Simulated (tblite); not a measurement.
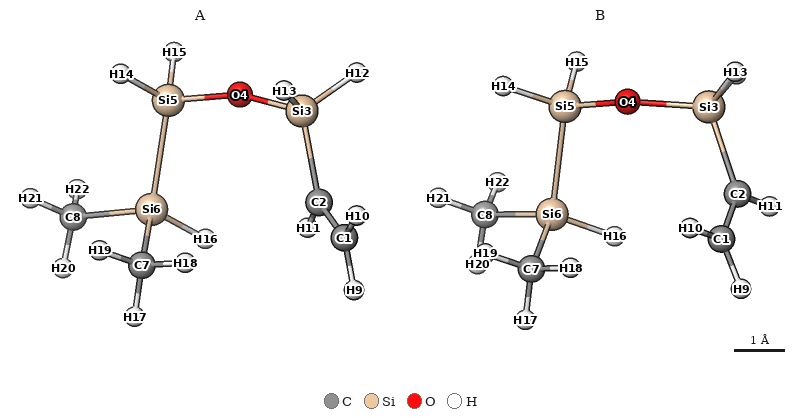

Two geometries of C4H14OSi3, drawn at one scale. One is the start of a relaxation, the other its converged end. Style: ball-and-stick. Shown at a tilt.

Method: GFN2-xTB geometry optimisation, gas phase in tblite 0.8.0. 

Q: Which of the two is the end point?

A: Structure A is the relaxed one. The atom that moves furthest after the best rigid fit is H10 (1.41 Å). Largest moves by element: H 1.41 Å, O 0.77 Å, C 0.51 Å, Si 0.42 Å. Some distances before and after: Si6–C7 1.857 → 1.911 Å, Si3–H13 1.497 → 1.463 Å, C2–Si3 1.853 → 1.885 Å, Si3–O4 1.647 → 1.617 Å. Among the angles between lasting bonds that change: Si3–O4–Si5 139.4° → 160.8°, Si6–Si5–H15 109.6° → 116.8°, O4–Si5–H15 109.7° → 102.6°. Among other motions, groups turn about Si3–O4 by about 125°, O4–Si5 by about 110°, C2–Si3 by about 90°. The energy falls by 0.353 eV in 239 geometry steps. The run took 3.9 s on 1 thread of Intel(R) Xeon(R) Processor @ 2.70GHz, on a shared host.
